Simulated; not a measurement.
# LiSb7: one candidate of a structure search, part 2 of 3

Aim: relax a trial structure of LiSb7 and see where it ends.

DFT PBE, scalar-relativistic, plane waves, PAW. Earlier steps stand in the parts before.

## 4. Relaxation on the finer mesh

The end of the coarse run is made exact in the group found at a tolerance of 0.06 Å and reduced to its primitive cell.

Input file input.yaml:

```yaml
crystal:
  lattice:
    - [-3.0070523425, 3.0070523425, 9.8386084072]
    - [3.0070523425, -3.0070523425, 9.8386084072]
    - [3.0070523425, 3.0070523425, -9.8386084072]
  atoms:
    - { symbol: Li, position: [0.0, 0.0, 0.0] }
    - { symbol: Sb, position: [0.5, 0.5, 0.5] }
    - { symbol: Sb, position: [0.0, 0.0, 0.5] }
    - { symbol: Sb, position: [0.5, 0.0, 0.0] }
    - { symbol: Sb, position: [0.0, 0.5, 0.0] }
    - { symbol: Sb, position: [0.1356635495, 0.1356635495, 0.0] }
    - { symbol: Sb, position: [0.8643364505, 0.8643364505, 0.0] }
    - { symbol: Sb, position: [0.5, 0.5, 0.0] }
basis:
  ecutwfc: 420
kpoints:
  mp_grid: { grid: [10, 10, 10] }
hamiltonian:
  xc: pbe
scf:
  occupations: { method: gaussian, width: 0.1 }
output:
  forces: true
  stress: true
  eigenvalues: true
relax:
  adjacent_minimum: "off"
  f_tol: 0.01
  max_steps: 80
  cell: { stress_tol: 0.05 }
```

Command:

```sh
$ dft run input.yaml --threads 1 --pin off --max-ram 2560MiB --backend cpu --events-out ev --progress --plain --runs-dir out
```

Standard output:

```text
Warning: RAYON_NUM_THREADS=1 ignored (pool sized by the plan → 1); use --threads N
basis.fft_grid_basis auto: the FFT boxes are laid along the combinations [[1, 0, 1], [0, 1, 1], [0, 0, 1]] of the cell's own vectors, 6.014, 6.014 and 10.718 Å long. The dense box has 45×45×72 points. Along the cell's own vectors, as sized, it would have 72×72×72, 2.56 times as many. Of the 16 symmetry operations that the crystal satisfies within crystal.symmetry.tolerance (time reversal apart; of a slab, those that keep its plane) the dense box along the cell's own vectors carries 16, and the one as laid loses 12 of those. basis.fft_grid_basis: typed keeps the cell's own vectors: state it where this run's energies or levels are differenced outside the engine with another run's, or held beside a run that keeps those vectors.
Engine: dft, aarch64-unknown-linux-gnu
Pseudopotentials: kind: paw
Pseudopotential: Li, paw, valence charge 3, recommended cutoff 420 eV (normal), Li.paw
Pseudopotential: Sb, paw, valence charge 15, recommended cutoff 420 eV (normal), Sb.paw
Functional definition: PBE
  parameter kappa = 0.804
  parameter beta = 0.06672455060314922
  exchange = pbe_x(kappa = kappa, mu = beta*pi^2/3)
  correlation = pbe_c(beta = beta)
Crystal: 8 atoms, lattice volume = 355.857 Å³
Basis set: ecut = 420 eV, 6929 PW (Γ), FFT grids on a1+a3, a2+a3, a3, exchange–correlation on 90×90×144 points (8 copies of the dense FFT grid, shifted against one another)
Bands: 65, of which v1, the nominal top of the filled ones, is band 54 counted from 1 (53 counted from 0)
Symmetry: 16 space group operations
Space group: I4/mmm (ITA 139), of the structure as read, at distance tolerance 7.1e-5 Å
k-points: 102 of 1000
Non-local potential: Li, projectors of the file, l = 0: 3, l = 1: 2, l = 2: 1
Non-local potential: Sb, projectors of the file, l = 0: 2, l = 1: 2, l = 2: 2, l = 3: 2
PAW form: soft (Blöchl's): semilocal exchange-correlation on the pseudo side does not see the compensation charge
PAW one-centre angular grid: Li, 110 points (default); XC on 64 Gauss nodes
PAW one-centre angular grid: Sb, 590 points (default); XC on 64 Gauss nodes
Initial density: superposition of atomic densities (neutral atoms: chi_scale 0, normalization atom), corrected by the library's trained network
Initial wavefunctions: pseudopotential atomic-orbital guess
Functional: x = pbe(κ = 0.804, μ = 0.2195149727645171), c = pbe(β = 0.06672455060314922)
SCF iter   1: F=—  HF=-45591.350187 eV  |F-HF|=—  |Δ(HF+E_count)|=         —  Δρ=2.18e-3  dr2=1.91e-1  ethr=1.77e-3  ⟨swp⟩=7.9  Hψ=26668  notcnv=0  defer=7
preconditioner: auto → LDOS  [metal: Δε(μ)=0.005 eV  Ē_g=6.902 eV  σ=0.100 eV  W_gap=0.03  n_scr=62 (ndim 8)  ℏωp=11.8 eV  f_vac=0.222  D(μ)=13.30/eV (n_scr^D=120)  β→1.0]
SCF iter   2: F=—  HF=-45591.330989 eV  |F-HF|=—  |Δ(HF+E_count)|=   1.92e-2  Δρ=1.78e-3  dr2=2.85e-2  ethr=1.77e-4  ⟨swp⟩=2.1  Hψ=9038  notcnv=0  defer=231
SCF iter   3: F=—  HF=-45591.330507 eV  |F-HF|=—  |Δ(HF+E_count)|=   4.82e-4  Δρ=9.64e-4  dr2=6.75e-3  ethr=2.63e-5  ⟨swp⟩=2.0  Hψ=9217  notcnv=0  defer=231
SCF iter   4: F=—  HF=-45591.329830 eV  |F-HF|=—  |Δ(HF+E_count)|=   6.77e-4  Δρ=3.07e-4  dr2=1.09e-3  ethr=6.25e-6  ⟨swp⟩=2.0  Hψ=7692  notcnv=0  defer=231
SCF iter   5: F=—  HF=-45591.329998 eV  |F-HF|=—  |Δ(HF+E_count)|=   1.67e-4  Δρ=2.08e-4  dr2=3.18e-4  ethr=1.01e-6  ⟨swp⟩=2.0  Hψ=8822  notcnv=0  defer=231
SCF iter   6: F=—  HF=-45591.330002 eV  |F-HF|=—  |Δ(HF+E_count)|=   4.81e-6  Δρ=4.48e-5  dr2=2.03e-5  ethr=2.95e-7  ⟨swp⟩=2.0  Hψ=9449  notcnv=0  defer=231
SCF iter   7: F=—  HF=-45591.330023 eV  |F-HF|=—  |Δ(HF+E_count)|=   2.09e-5  Δρ=1.39e-5  dr2=1.31e-6  ethr=1.88e-8  ⟨swp⟩=2.0  Hψ=7889  notcnv=0  defer=231
SCF iter   8: F=—  HF=-45591.330024 eV  |F-HF|=—  |Δ(HF+E_count)|=   1.09e-6  Δρ=4.20e-6  dr2=1.10e-7  ethr=1.21e-9  ⟨swp⟩=2.0  Hψ=7961  notcnv=0  defer=231
SCF iter   9: F=-45591.330024 eV  HF=-45591.330024 eV  |F-HF|=4.73e-9  |Δ(HF+E_count)|=   1.15e-7  Δρ=1.04e-6  dr2=7.61e-9  ethr=9.26e-11  ⟨swp⟩=12.4  Hψ=26161  notcnv=0
SCF 1 converged in 9 iterations: F = -45591.330024 eV  dr2 = 7.61e-9
relax step   1: F+E_penalty+E_count = -45591.33002449 eV  Δ(F+E_penalty+E_count) = +0.000e0 eV  max|allowed force component| = 1.657e-1 eV/Å  Δτ_max = 0.0000 Å  P = +0.051 GPa  Ω = 355.857 Å³  (9 SCF iters, dr2 threshold 1.00e-7 eV, accepted)
Crystal: 8 atoms, lattice volume = 356.258 Å³
Basis set: ecut = 420 eV, 6881 PW (Γ), FFT grids on a1+a3, a2+a3, a3, exchange–correlation on 90×90×144 points (8 copies of the dense FFT grid, shifted against one another)
Initial density: handed on by an earlier stage of this run
Initial wavefunctions: those handed on with the density
iter 1 solved again at ethr=2.03e-6 eV; its pass at ethr=3.10e-3 eV (dr2=2.20e-3 eV) is discarded
SCF iter   1: F=—  HF=-45591.334201 eV  |F-HF|=—  |Δ(HF+E_count)|=         —  Δρ=7.74e-4  dr2=2.02e-3  ethr=2.03e-6  ⟨swp⟩=2.0  Hψ=35501  notcnv=0
preconditioner: auto → LDOS  [metal: Δε(μ)=0.002 eV  Ē_g=6.887 eV  σ=0.100 eV  W_gap=0.01  n_scr=62 (ndim 8)  ℏωp=11.8 eV  f_vac=0.212  D(μ)=12.75/eV (n_scr^D=120)  β→1.0]
SCF iter   2: F=—  HF=-45591.333899 eV  |F-HF|=—  |Δ(HF+E_count)|=   3.02e-4  Δρ=1.91e-4  dr2=2.89e-4  ethr=1.87e-6  ⟨swp⟩=2.0  Hψ=7649  notcnv=0
SCF iter   3: F=—  HF=-45591.333970 eV  |F-HF|=—  |Δ(HF+E_count)|=   7.11e-5  Δρ=1.42e-4  dr2=1.18e-4  ethr=2.68e-7  ⟨swp⟩=2.0  Hψ=9527  notcnv=0
SCF iter   4: F=—  HF=-45591.333958 eV  |F-HF|=—  |Δ(HF+E_count)|=   1.16e-5  Δρ=6.20e-5  dr2=3.52e-5  ethr=1.09e-7  ⟨swp⟩=2.0  Hψ=9109  notcnv=0
SCF iter   5: F=—  HF=-45591.333960 eV  |F-HF|=—  |Δ(HF+E_count)|=   2.11e-6  Δρ=2.47e-5  dr2=5.90e-6  ethr=3.26e-8  ⟨swp⟩=2.0  Hψ=7622  notcnv=0
SCF iter   6: F=-45591.333961 eV  HF=-45591.333961 eV  |F-HF|=3.06e-7  |Δ(HF+E_count)|=   4.95e-7  Δρ=8.97e-6  dr2=6.37e-7  ethr=7.41e-10  ⟨swp⟩=5.2  Hψ=26875  notcnv=0
SCF 2 converged in 6 iterations: F = -45591.333961 eV  dr2 = 6.37e-7
relax step   2: F+E_penalty+E_count = -45591.33396055 eV  Δ(F+E_penalty+E_count) = -3.936e-3 eV  max|allowed force component| = 1.702e-1 eV/Å  Δτ_max = 0.0379 Å  P = -0.183 GPa  Ω = 356.258 Å³  energy of the carried Pulay correction = -4.828e-5 eV  (6 SCF iters, dr2 threshold 8.00e-7 eV, accepted)
Crystal: 8 atoms, lattice volume = 355.425 Å³
Basis set: ecut = 420 eV, 6873 PW (Γ), FFT grids on a1+a3, a2+a3, a3, exchange–correlation on 90×90×144 points (8 copies of the dense FFT grid, shifted against one another)
iter 1 solved again at ethr=1.04e-6 eV; its pass at ethr=3.10e-3 eV (dr2=1.12e-3 eV) is discarded
SCF iter   1: F=—  HF=-45591.337791 eV  |F-HF|=—  |Δ(HF+E_count)|=         —  Δρ=3.83e-4  dr2=9.96e-4  ethr=1.04e-6  ⟨swp⟩=3.3  Hψ=31585  notcnv=0
preconditioner: auto → LDOS  [metal: Δε(μ)=0.002 eV  Ē_g=6.912 eV  σ=0.100 eV  W_gap=0.01  n_scr=62 (ndim 8)  ℏωp=11.8 eV  f_vac=0.212  D(μ)=12.86/eV (n_scr^D=120)  β→1.0]
SCF iter   2: F=—  HF=-45591.337692 eV  |F-HF|=—  |Δ(HF+E_count)|=   9.82e-5  Δρ=9.24e-5  dr2=9.31e-5  ethr=9.22e-7  ⟨swp⟩=2.0  Hψ=6998  notcnv=0
SCF iter   3: F=—  HF=-45591.337725 eV  |F-HF|=—  |Δ(HF+E_count)|=   3.24e-5  Δρ=6.57e-5  dr2=1.79e-5  ethr=8.62e-8  ⟨swp⟩=2.0  Hψ=9728  notcnv=0
SCF iter   4: F=—  HF=-45591.337719 eV  |F-HF|=—  |Δ(HF+E_count)|=   5.82e-6  Δρ=2.05e-5  dr2=3.24e-6  ethr=1.65e-8  ⟨swp⟩=2.0  Hψ=9540  notcnv=0
SCF iter   5: F=—  HF=-45591.337720 eV  |F-HF|=—  |Δ(HF+E_count)|=   7.93e-7  Δρ=8.46e-6  dr2=8.04e-7  ethr=7.41e-10  ⟨swp⟩=7.9  Hψ=26221  notcnv=0
SCF iter   6: F=-45591.337720 eV  HF=-45591.337720 eV  |F-HF|=4.28e-8  |Δ(HF+E_count)|=   1.30e-7  Δρ=4.01e-6  dr2=1.12e-7  ethr=7.41e-10  ⟨swp⟩=4.9  Hψ=19744  notcnv=0
SCF 3 converged in 6 iterations: F = -45591.337720 eV  dr2 = 1.12e-7
relax step   3: F+E_penalty+E_count = -45591.33771979 eV  Δ(F+E_penalty+E_count) = -3.759e-3 eV  max|allowed force component| = 1.511e-2 eV/Å  Δτ_max = 0.0166 Å  P = -0.020 GPa  Ω = 355.425 Å³  energy of the carried Pulay correction = +5.208e-5 eV  (6 SCF iters, dr2 threshold 8.00e-7 eV, accepted)
Crystal: 8 atoms, lattice volume = 355.468 Å³
iter 1 solved again at ethr=1.60e-7 eV; its pass at ethr=3.10e-3 eV (dr2=1.73e-4 eV) is discarded
SCF iter   1: F=—  HF=-45591.337857 eV  |F-HF|=—  |Δ(HF+E_count)|=         —  Δρ=1.13e-4  dr2=1.75e-4  ethr=1.60e-7  ⟨swp⟩=3.0  Hψ=30363  notcnv=0
preconditioner: auto → LDOS  [metal: Δε(μ)=0.002 eV  Ē_g=6.914 eV  σ=0.100 eV  W_gap=0.01  n_scr=62 (ndim 8)  ℏωp=11.8 eV  f_vac=0.213  D(μ)=12.83/eV (n_scr^D=120)  β→1.0]
SCF iter   2: F=—  HF=-45591.337844 eV  |F-HF|=—  |Δ(HF+E_count)|=   1.26e-5  Δρ=3.99e-5  dr2=1.35e-5  ethr=1.60e-7  ⟨swp⟩=2.0  Hψ=7354  notcnv=0
SCF iter   3: F=—  HF=-45591.337859 eV  |F-HF|=—  |Δ(HF+E_count)|=   1.44e-5  Δρ=3.56e-5  dr2=5.55e-6  ethr=1.25e-8  ⟨swp⟩=2.0  Hψ=12240  notcnv=0
SCF iter   4: F=—  HF=-45591.337857 eV  |F-HF|=—  |Δ(HF+E_count)|=   1.77e-6  Δρ=5.84e-6  dr2=2.63e-7  ethr=5.14e-9  ⟨swp⟩=2.0  Hψ=9682  notcnv=0
SCF iter   5: F=—  HF=-45591.337857 eV  |F-HF|=—  |Δ(HF+E_count)|=   2.21e-7  Δρ=3.75e-6  dr2=1.24e-7  ethr=2.43e-10  ⟨swp⟩=2.0  Hψ=8194  notcnv=0
SCF iter   6: F=-45591.337857 eV  HF=-45591.337857 eV  |F-HF|=1.38e-9  |Δ(HF+E_count)|=   1.61e-8  Δρ=1.11e-6  dr2=1.06e-8  ethr=1.32e-11  ⟨swp⟩=4.2  Hψ=24499  notcnv=0
SCF 4 converged in 6 iterations: F = -45591.337857 eV  dr2 = 1.06e-8
relax step   4: F+E_penalty+E_count = -45591.33785715 eV  Δ(F+E_penalty+E_count) = -1.374e-4 eV  max|allowed force component| = 1.079e-3 eV/Å  Δτ_max = 0.0023 Å  P = -0.001 GPa  Ω = 355.468 Å³  energy of the carried Pulay correction = +4.689e-5 eV  (6 SCF iters, dr2 threshold 1.43e-8 eV, accepted)
Basis set: ecut = 420 eV, 6881 PW (Γ), FFT grids on a1+a3, a2+a3, a3, exchange–correlation on 90×90×150 points (8 copies of the dense FFT grid, shifted against one another)
Initial wavefunctions: pseudopotential atomic-orbital guess (no wavefunctions were taken with the density)
iter 1 solved again at ethr=3.26e-6 eV; its pass at ethr=3.10e-3 eV (dr2=3.52e-3 eV) is discarded
SCF iter   1: F=—  HF=-45591.337819 eV  |F-HF|=—  |Δ(HF+E_count)|=         —  Δρ=8.54e-6  dr2=5.22e-8  ethr=3.26e-6  ⟨swp⟩=2.9  Hψ=40271  notcnv=0
eigensolver tolerance schedule: the retry pair's looser diagonalisation over-reported the residual by 67346.34 of it (diagonalisation noise at an unbounded share of the residual, at the tolerance the schedule requests for it); recorded, not acted on — ethr = c·dr2/N_el stays at c = 1.0e-1
preconditioner: auto → LDOS  [metal: Δε(μ)=0.004 eV  Ē_g=6.914 eV  σ=0.100 eV  W_gap=0.02  n_scr=62 (ndim 8)  ℏωp=11.8 eV  f_vac=0.213  D(μ)=12.83/eV (n_scr^D=120)  β→1.0]
SCF iter   2: F=—  HF=-45591.337799 eV  |F-HF|=—  |Δ(HF+E_count)|=   1.99e-5  Δρ=2.74e-6  dr2=2.94e-8  ethr=4.84e-11  ⟨swp⟩=4.0  Hψ=19392  notcnv=0
SCF iter   3: F=—  HF=-45591.337799 eV  |F-HF|=—  |Δ(HF+E_count)|=   2.63e-8  Δρ=1.04e-6  dr2=5.58e-9  ethr=2.72e-11  ⟨swp⟩=2.0  Hψ=12152  notcnv=0
SCF iter   4: F=—  HF=-45591.337799 eV  |F-HF|=—  |Δ(HF+E_count)|=   2.14e-8  Δρ=6.70e-7  dr2=2.32e-9  ethr=5.16e-12  ⟨swp⟩=2.0  Hψ=12188  notcnv=0
SCF iter   5: F=—  HF=-45591.337799 eV  |F-HF|=—  |Δ(HF+E_count)|=  6.84e-10  Δρ=1.38e-7  dr2=1.67e-10  ethr=2.15e-12  ⟨swp⟩=2.0  Hψ=8041  notcnv=0
SCF iter   6: F=—  HF=-45591.337799 eV  |F-HF|=—  |Δ(HF+E_count)|=  7.28e-11  Δρ=1.03e-7  dr2=9.72e-11  ethr=1.00e-12  ⟨swp⟩=7.8  Hψ=24024  notcnv=0
SCF iter   7: F=-45591.337799 eV  HF=-45591.337799 eV  |F-HF|=7.28e-12  |Δ(HF+E_count)|=  5.82e-11  Δρ=3.77e-8  dr2=1.46e-11  ethr=1.00e-12  ⟨swp⟩=4.0  Hψ=20036  notcnv=0
SCF 5 converged in 7 iterations: F = -45591.337799 eV  dr2 = 1.46e-11
relax step   5: F+E_penalty+E_count = -45591.33779934 eV  Δ(F+E_penalty+E_count) = +5.781e-5 eV  max|allowed force component| = 1.101e-3 eV/Å  Δτ_max = 0.0000 Å  P = -0.001 GPa  Ω = 355.468 Å³  stress off target by 4.50e-3 GPa  SCF on the basis re-selected at this cell (its energy is not comparable with the rows above)  (7 SCF iters)
basis re-selected at this cell: Δ(F+E_penalty+E_count) = +5.781e-5 eV, ΔP = +0.000 GPa vs the last step (what re-selecting the basis moved, of the pressure what is left beyond the Pulay correction that the steps carried, after the strain that the cell walked since its last selection, with what the two solves' SCF thresholds leave and, on support functions, any second-order correction that the steps lacked; it is no measure of the basis error at this ecutwfc). The dense FFT grid was sized anew with the basis: this SCF ran on 45×45×75 points, the steps before it on 45×45×72, so part of this shift can come from that change (see relax.cell in the input reference). This SCF's stress stands 4.50e-3 GPa from its target on what of the cell is left free (relax.cell.stress_tol is 5.00e-2 GPa) and its largest allowed force component is 1.10e-3 eV/Å (relax.f_tol is 1.00e-2 eV/Å): within both
SCF converged after 7 iterations
Free energy (F): -45591.337799 eV
Harris-Foulkes:  -45591.337799 eV  (|F-HF|=7.28e-12)
Internal energy: -45591.273635 eV  (E = F + TS)
E sigma→0 (E₀):  -45591.305717 eV
Entropy (-TS):   -0.064164 eV (-8.021 meV/atom)
Fermi energy:    4.152829 eV
--- Per-component energies (eV) ---
  E_band       = -1838.189442
  E_kinetic    = 1463.248077
  E_local      = -18392.997301  (includes V_loc(G=0)·N_el)
  E_nonlocal   = 2499.962164
  E_hartree    = 8369.685951
  E_xc         = -973.321973
  E_vxc        = -678.418218  (∫ρ·V_xc dr)
  E_paw        = -32045.958779  (= ΣΔE_a)
  E_vpaw       = -3469.356074  (= ΣTr[D̂ρ^β])
  E_aug_tail   = 0.000002  (compensation charges beyond the density's cutoff)
  E_ewald      = -6511.891777
  E_smearing   = -0.064164  (= −TS)
  E_closure    = 0.000000  (closes the sum)
  Σ components = -45591.337799   (vs F -45591.337799, Δ=0.00e0)
--- Forces (eV/Å), atoms counted from 1 ---
  atom   1  Li    -0.00000000     0.00000000     0.00000000
  atom   2  Sb     0.00000000     0.00000000     0.00000000
  atom   3  Sb     0.00000000     0.00000000     0.00000000
  atom   4  Sb     0.00000000    -0.00000000    -0.00000000
  atom   5  Sb     0.00000000    -0.00000000    -0.00000000
  atom   6  Sb    -0.00000000     0.00000000    -0.00110084
  atom   7  Sb     0.00000000     0.00000000     0.00110084
  atom   8  Sb     0.00000000     0.00000000     0.00000000
  max |Σ_I F_I| component: 8.67e-19 eV/Å
--- Stress (GPa, compression-positive) ---
        0.000757       0.000000       0.000000
        0.000000       0.000757       0.000000
       -0.000000       0.000000      -0.004500
  P = ⅓ Tr σ = -0.0010 GPa (-0.010 kbar)
--- Band table (eV; the first three rows and the last of 102) ---
  k-point 0: bands = ["-42.7453", "-25.2007", "-25.1062", "-25.1062", "-25.1040", "-25.0474", "-25.0385", "-25.0385", "-25.0124", "-25.0076", "-24.9957", "-24.9957", "-24.9733", "-24.9406", "-24.9390", "-24.9390", "-24.9327", "-24.9016", "-24.8966", "-24.8966", "-24.8408", "-24.5357", "-24.5215", "-24.5215", "-24.4851", "-24.4850", "-24.4841", "-24.4823", "-24.4822", "-24.4802", "-24.4619", "-24.4619", "-24.4592", "-24.4548", "-24.4525", "-24.4525", "-8.1408", "-5.1742", "-4.8089", "-4.8089", "-3.9208", "-3.6164", "-1.4205", "-1.0114", "-0.9485", "0.6183", "0.6183", "1.2593", "2.3215", "2.3215", "3.0406", "4.0191", "4.1530", "4.1530", "4.1661", "4.1661", "5.6787", "6.4234", "6.5734", "6.5734", "7.1017", "7.3935", "7.7124", "8.2165", "8.7858"]
  k-point 1: bands = ["-42.7453", "-25.1928", "-25.1019", "-25.1018", "-25.1002", "-25.0445", "-25.0379", "-25.0377", "-25.0099", "-25.0055", "-24.9955", "-24.9953", "-24.9760", "-24.9431", "-24.9405", "-24.9404", "-24.9355", "-24.9043", "-24.9009", "-24.9009", "-24.8491", "-24.5357", "-24.5215", "-24.5215", "-24.4850", "-24.4848", "-24.4842", "-24.4823", "-24.4822", "-24.4805", "-24.4619", "-24.4611", "-24.4591", "-24.4549", "-24.4532", "-24.4526", "-8.0614", "-5.5041", "-4.9317", "-4.4942", "-3.9140", "-3.6599", "-1.9271", "-0.8155", "-0.6546", "0.6807", "0.9956", "1.2854", "2.2980", "2.3947", "3.0756", "3.7450", "4.1057", "4.1426", "4.2358", "4.2631", "5.7762", "6.2306", "6.4249", "6.5493", "7.3254", "7.6026", "7.9050", "8.2017", "8.2685"]
  k-point 2: bands = ["-42.7453", "-25.1696", "-25.0895", "-25.0893", "-25.0890", "-25.0365", "-25.0361", "-25.0356", "-25.0026", "-24.9993", "-24.9948", "-24.9939", "-24.9840", "-24.9510", "-24.9445", "-24.9445", "-24.9436", "-24.9133", "-24.9132", "-24.9123", "-24.8726", "-24.5357", "-24.5215", "-24.5215", "-24.4849", "-24.4844", "-24.4842", "-24.4823", "-24.4822", "-24.4813", "-24.4617", "-24.4592", "-24.4590", "-24.4550", "-24.4548", "-24.4528", "-7.8247", "-5.9187", "-5.2029", "-4.1160", "-3.9419", "-3.7907", "-2.7958", "-0.2712", "0.1274", "0.8370", "1.3877", "1.4952", "2.2895", "2.6264", "3.2907", "3.3006", "3.9885", "4.0822", "4.1442", "4.2894", "5.9272", "5.9942", "6.4336", "6.5123", "7.1389", "7.4211", "7.8238", "8.2024", "8.5709"]
  k-point 101: bands = ["-42.7453", "-25.2007", "-25.1062", "-25.1062", "-25.1040", "-25.0474", "-25.0385", "-25.0385", "-25.0124", "-25.0076", "-24.9957", "-24.9957", "-24.9733", "-24.9406", "-24.9390", "-24.9390", "-24.9327", "-24.9016", "-24.8966", "-24.8966", "-24.8408", "-24.5357", "-24.5215", "-24.5215", "-24.4851", "-24.4850", "-24.4841", "-24.4823", "-24.4822", "-24.4802", "-24.4619", "-24.4619", "-24.4587", "-24.4554", "-24.4525", "-24.4525", "-8.1408", "-5.1786", "-4.8090", "-4.8090", "-3.8389", "-3.7017", "-1.4205", "-0.9964", "-0.9485", "0.6249", "0.6249", "1.2314", "2.3615", "2.3615", "3.0791", "3.6693", "3.6693", "4.1875", "4.6034", "4.6034", "5.5896", "5.6758", "6.7646", "6.7646", "7.3032", "7.5479", "8.3976", "8.5963", "8.8318"]
--- Relaxed structure (4 steps of the walk, 4 accepted, 1 SCFs on fresh bases) ---
  F+E_penalty+E_count = -45591.33779934 eV   max|allowed force component| = 1.101e-3 eV/Å   (the final SCF, on the basis selected at the relaxed cell)
  cell:  # Å, volume = 355.4679 Å³
    - [-2.9930597961183505, 2.9930597961183505, 9.919953271742193]
    - [2.9930597961183505, -2.9930597961183505, 9.919953271742193]
    - [2.9930597961183505, 2.9930597961183505, -9.919953271742193]
  atoms:
    - { symbol: Li, position: [4.407949285559829e-20, 4.407949285559834e-20, 3.666759256191117e-35] }
    - { symbol: Sb, position: [0.5, 0.5, 0.5] }
    - { symbol: Sb, position: [0.0, 0.0, 0.5] }
    - { symbol: Sb, position: [0.5, 0.0, 0.0] }
    - { symbol: Sb, position: [0.0, 0.5, 0.0] }
    - { symbol: Sb, position: [0.13470309325361196, 0.13470309325361196, 6.058397105119008e-35] }
    - { symbol: Sb, position: [0.865296906746388, 0.865296906746388, 8.174553060478123e-35] }
    - { symbol: Sb, position: [0.5, 0.5, -4.5159092997968925e-36] }
```

It took 11 min on 1 thread of Arm Neoverse V1, shared host; peak memory 1.6 GiB.

Step by step:

| step | E - E(step 1) (eV/cell) | largest force component (eV/Å) | pressure (GPa) | volume (Å³) |
| --- | --- | --- | --- | --- |
| 1 | 0.0000 | 0.1657 | 0.05 | 355.86 |
| 2 | -0.0039 | 0.1702 | -0.18 | 356.26 |
| 3 | -0.0077 | 0.0151 | -0.02 | 355.42 |
| 4 | -0.0078 | 0.0011 | 0.00 | 355.47 |
| 5 | -0.0078 | 0.0011 | 0.00 | 355.47 |

Step 1 is the start. Step 5 repeats the geometry before it on a plane-wave basis chosen anew for that cell, so its energy need not be comparable with the rows above.

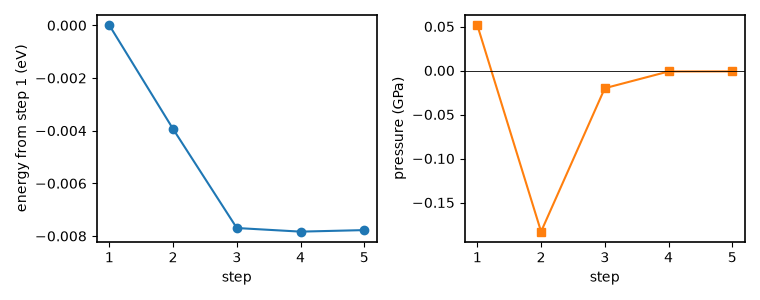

Energy and pressure along the relaxation.

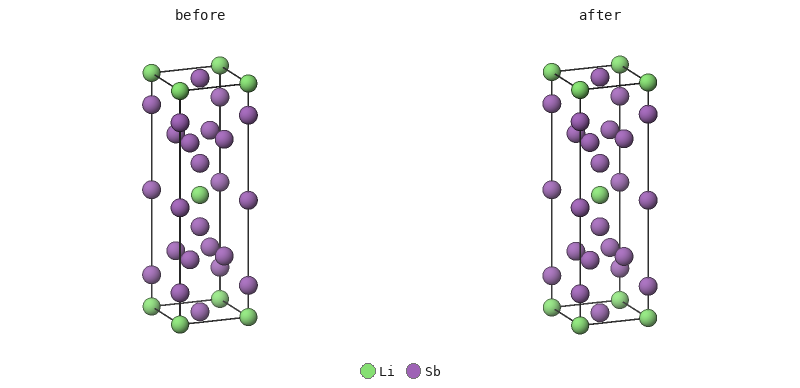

The structure before (left) and after (right) the relaxation, drawn at the same scale.

Lengths and angles in the start's conventional setting:

|  | before | after | change |
| --- | --- | --- | --- |
| a (Å) | 6.014 | 5.986 | -0.5 % |
| b (Å) | 6.014 | 5.986 | -0.5 % |
| c (Å) | 19.677 | 19.840 | +0.8 % |
| volume (Å³/atom) | 44.48 | 44.43 | -0.1 % |
| shortest distance (Å) | 2.669 | 2.672 | +0.1 % |
| space group (0.01 Å) | I4/mmm | I4/mmm | same |

The run keeps the 16 symmetry operations of the start, so it could not have lowered the symmetry.

(Continued in part 3 of 3.)
